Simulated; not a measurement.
Cl₃GeH

Input file:

```
crystal:
  periodic: [false, false, false]
  atoms:
    - { symbol: Ge, position_ang: [0.079515, 0.0, 0.218998] }
    - { symbol: H, position_ang: [0.225023, 0.0, 1.73916] }
    - { symbol: Cl, position_ang: [2.256106, 0.0, 0.096255] }
    - { symbol: Cl, position_ang: [-0.780422, 1.726931, -0.673307] }
    - { symbol: Cl, position_ang: [-0.780422, -1.726931, -0.673307] }
basis:
  gaussian: { orbitals: def2-SVP }
hamiltonian:
  xc: pbe0
  dispersion: d4
relax:
  f_tol: 0.03
  max_steps: 50
output:
  orbitals: {}
```

Command:

```sh
dft run input.yaml --threads 2 --pin off --max-ram 3072MiB --backend cpu --events-out ev --progress --plain --runs-dir out
```

The fields are those of the run's last geometry, not of the input's.

Theory: RKS PBE0-D4/def2-SVP.

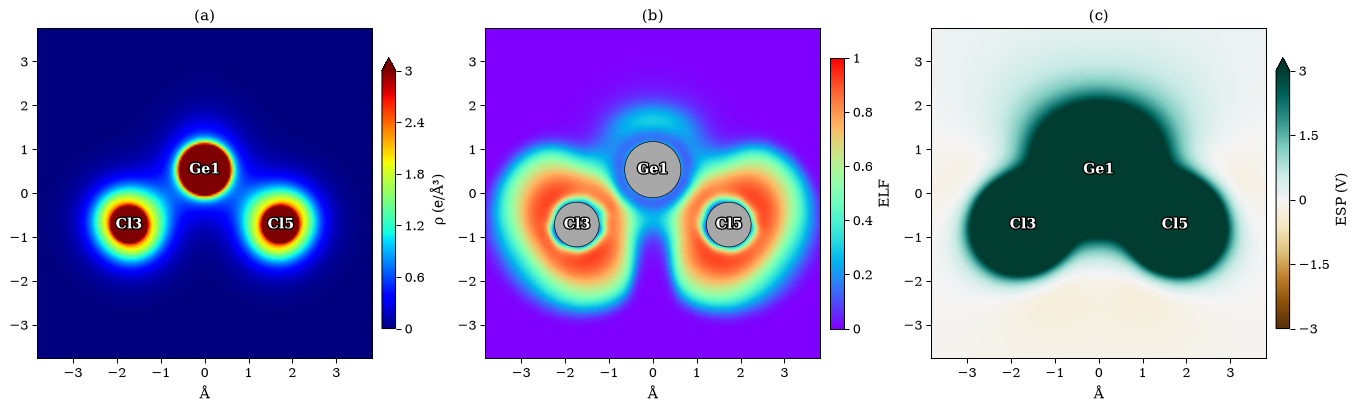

Figure 1. (a) electron density; (b) ELF; (c) electrostatic potential on the plane of atoms Cl3, Ge1 and Cl5. Grey discs cover the atomic cores in the ELF map.

**What does the map show?**

- The plane passes through Ge and Cl nuclei.
- Ge–Cl (2.14 Å): ρ at the midpoint is about 0.76 e/Å³; the ELF peaks at about 0.85 in the valence shell of Cl, 0.9 Å from its nucleus, and is about 0.65 at the midpoint.
- The ELF also peaks beside Cl5 and Cl3, away from the bonds: lone-pair regions.
- In this plane, outside the dense part of the molecule, the potential is most negative (−0.3 V) near Cl3 and Cl5.

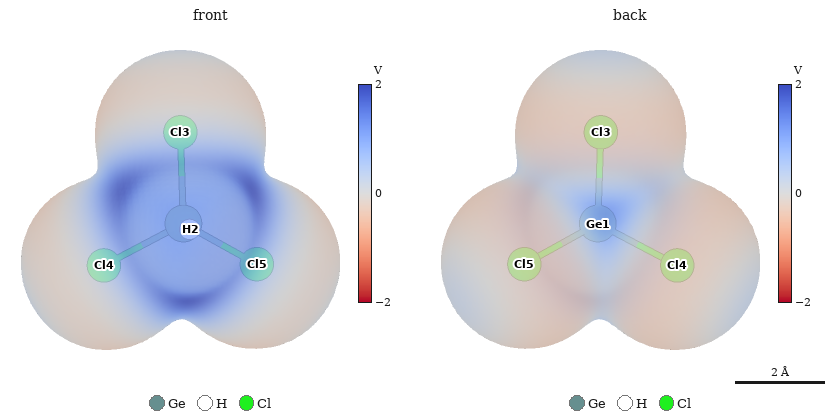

Figure 2. The electrostatic potential painted on the density surface at 0.002 e/bohr³, seen from the front and from behind; the colour scale runs from red (negative) to blue (positive).

**Which sites attract a positive test charge, and which a negative one?**

A positive charge is drawn to the negative regions and a negative charge to the positive ones. The most negative region (about −0.3 V) lies over Cl3, Cl4 and Cl5, the most positive (about +1.8 V) over Ge1. Cl3 shows a σ-hole: about +0.2 V at the tip opposite its bond, against about −0.2 V on its flanks. Cl4 shows a σ-hole: about +0.2 V at the tip opposite its bond, against about −0.2 V on its flanks. Cl5 shows a σ-hole: about +0.2 V at the tip opposite its bond, against about −0.2 V on its flanks.

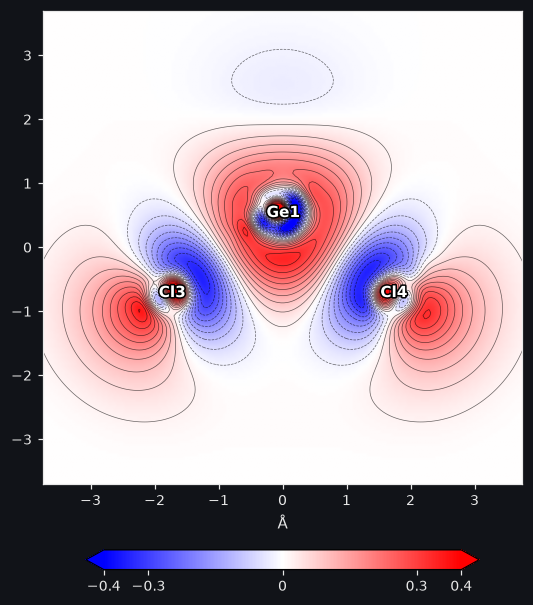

Figure 3. The LUMO on the plane of atoms Cl3, Ge1 and Cl4 (values in Å⁻³ᐟ²; the overall sign is arbitrary).

**Describe this orbital and give its energy.**

By Hirshfeld shares it lies mainly on Ge1 (about 35 %), Cl3 (about 20 %), Cl4 (about 20 %), Cl5 (about 20 %) and H2 (about 10 %). Its energy is −1.24 eV.

Cost: a run of the PBE0-D4/def2-SVP relaxation behind this (5 atoms in its input) took 20 s of wall time on 2 threads of Intel Xeon Platinum 8259CL (Skylake/Cascade Lake), with a peak memory of 0.23 GiB. The host was shared, so the time is rough. The program was a development build.
